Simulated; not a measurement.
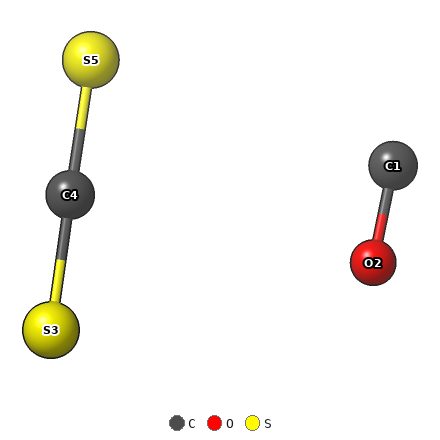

The system is the pair CO···CS₂; the picture shows the reference structure. The first coordinate is: separation of S5 and C1 along their line in the relaxed pair; the second: sideways slip of C1, O2. Nothing is relaxed (both partners rigid). The grid has 15 × 15 points. Points are written as (first, second). Energies are in kJ/mol, from the two partners far apart, frozen as in the relaxed pair, each in its own basis (no counterpoise correction). These are results of an electronic-structure code, RKS PBE0-D4/def2-SVPD, not measurements.

Its coordinates:

```yaml
atoms:
  - { symbol: C, position_ang: [-0.3328, 0.4348, -2.2079] }
  - { symbol: O, position_ang: [0.2025, -0.5449, -2.0400] }
  - { symbol: S, position_ang: [0.7839, -1.3247, 1.5588] }
  - { symbol: C, position_ang: [0.0436, 0.0369, 1.4214] }
  - { symbol: S, position_ang: [-0.6971, 1.3978, 1.2678] }
```

Range: separation of S5 and C1 along their line in the relaxed pair from 3.045 to 4.445 Å; sideways slip of C1, O2 from −2.200 to 2.200 Å.

Q: What will the energy surface look like?

A: The lowest grid point is at (3.576 Å, 0.000 Å), −5.6 kJ/mol from the two partners far apart, frozen as in the relaxed pair, each in its own basis (no counterpoise correction). It is the only kind of minimum in the scanned range. The highest grid point, (3.045 Å, 2.200 Å), lies 63.5 kJ/mol above the lowest. Round the minimum the valley is somewhat tilted: raising the first coordinate shifts the best value of sideways slip of C1, O2 upwards (coupling k₁₂/√(k₁₁k₂₂) about −0.3).

```
second ↓, first →  3.045  3.080  3.137  3.207  3.287  3.376  3.473  3.576  3.685  3.799  3.919  4.044  4.173  4.307  4.445
            2.200   57.9   50.6   40.5   30.2   21.1   13.5    7.5    3.1    0.1   −1.9   −3.1   −3.8   −4.0   −4.0   −3.8
            1.886   54.3   47.4   37.6   27.9   19.2   12.1    6.4    2.4   −0.5   −2.3   −3.4   −3.9   −4.1   −4.0   −3.8
            1.571   44.7   38.8   30.5   22.2   14.9    8.9    4.2    0.8   −1.5   −2.9   −3.8   −4.1   −4.2   −4.1   −3.8
            1.257   32.5   27.9   21.4   15.0    9.4    4.8    1.3   −1.2   −2.8   −3.8   −4.2   −4.4   −4.3   −4.1   −3.8
            0.943   20.7   17.3   12.7    8.1    4.1    0.9   −1.5   −3.1   −4.0   −4.5   −4.7   −4.6   −4.4   −4.1   −3.8
            0.629   11.4    9.1    5.8    2.6   −0.1   −2.1   −3.6   −4.5   −5.0   −5.1   −5.0   −4.8   −4.5   −4.1   −3.7
            0.314    5.4    3.7    1.3   −0.9   −2.7   −4.0   −4.9   −5.4   −5.5   −5.4   −5.2   −4.8   −4.5   −4.0   −3.6
            0.000    2.3    1.0   −0.9   −2.5   −3.9   −4.8   −5.4   −5.6   −5.6   −5.4   −5.1   −4.7   −4.3   −3.9   −3.4
           −0.314    1.2    0.0   −1.5   −3.0   −4.1   −4.9   −5.3   −5.5   −5.4   −5.2   −4.9   −4.5   −4.1   −3.6   −3.2
           −0.629    1.0   −0.1   −1.5   −2.8   −3.8   −4.5   −4.9   −5.1   −5.0   −4.8   −4.5   −4.2   −3.8   −3.4   −3.0
           −0.943    0.8   −0.1   −1.4   −2.5   −3.4   −4.1   −4.4   −4.6   −4.5   −4.4   −4.1   −3.8   −3.4   −3.1   −2.7
           −1.257    0.3   −0.5   −1.5   −2.4   −3.1   −3.6   −3.9   −4.1   −4.0   −3.9   −3.7   −3.4   −3.1   −2.8   −2.4
           −1.571   −0.5   −1.1   −1.8   −2.5   −3.0   −3.3   −3.5   −3.6   −3.6   −3.4   −3.2   −3.0   −2.7   −2.5   −2.2
           −1.886   −1.4   −1.7   −2.2   −2.6   −2.9   −3.1   −3.2   −3.2   −3.2   −3.0   −2.9   −2.6   −2.4   −2.2   −1.9
           −2.200   −2.0   −2.2   −2.5   −2.7   −2.8   −2.9   −2.9   −2.9   −2.8   −2.7   −2.5   −2.3   −2.1   −1.9   −1.6
```

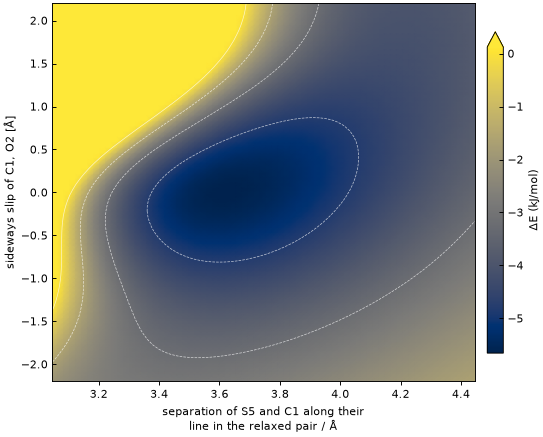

Drawn: a smooth colour map with a few white contour lines, one colour for all values above the top of the scale. Between grid points the surface is interpolated.

The whole map (225 points run) took 22 min on 1 thread of Intel(R) Xeon(R) Platinum 8375C CPU @ 2.90GHz (Ice Lake) (shared host).
